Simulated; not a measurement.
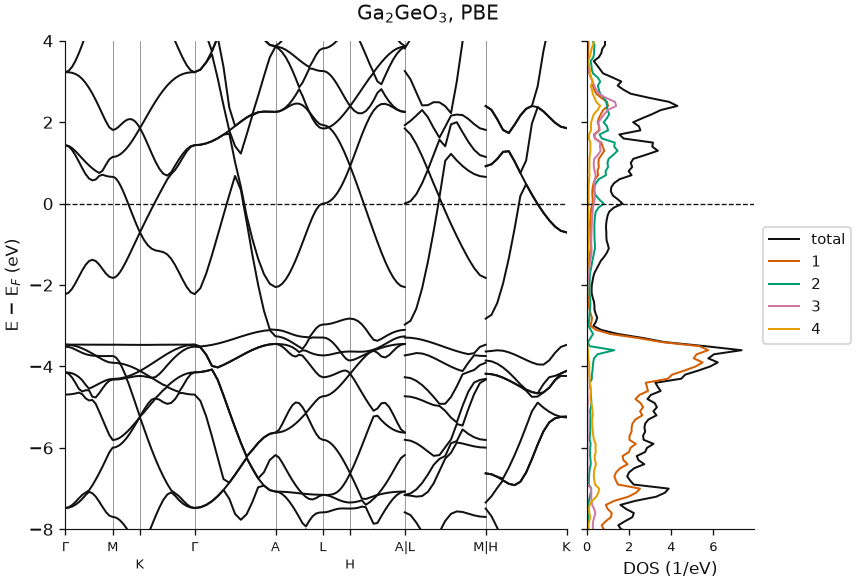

Band structure and density of states. Energies are counted from the Fermi level. The partial curves are projected on Löwdin-orthogonalised atomic shells.

System: Ga2GeO3, space group P6/mmm (No. 191), 6 atoms in the cell; a = 5.51 Å, b = 5.51 Å, c = 2.79 Å, α = 90.00°, β = 90.00°, γ = 120.00°.

Method: DFT PBE, scalar-relativistic, plane waves, PAW, no spin polarisation, 12×12×14 k mesh, 420 eV cutoff, Gaussian smearing of 0.1 eV.

Q: Assign each number in the legend. The candidates: Ga 4p, Ga 4s, Ge 4p, O 2p.

A: 1 is O 2p; 2 is Ge 4p; 3 is Ga 4s; 4 is Ga 4p.

Q: Is there a gap at the Fermi level?

A: A metal: 2 bands cross the Fermi level along this path.

The structure is an invented one, so it need not be a known or stable phase.

The PBE single point behind this (6 atoms in its input) took 3.6 min on one thread of Intel Xeon at 2.5 GHz (Skylake/Cascade Lake), with a peak memory of 0.77 GiB. The host was shared, and the program was a development build.
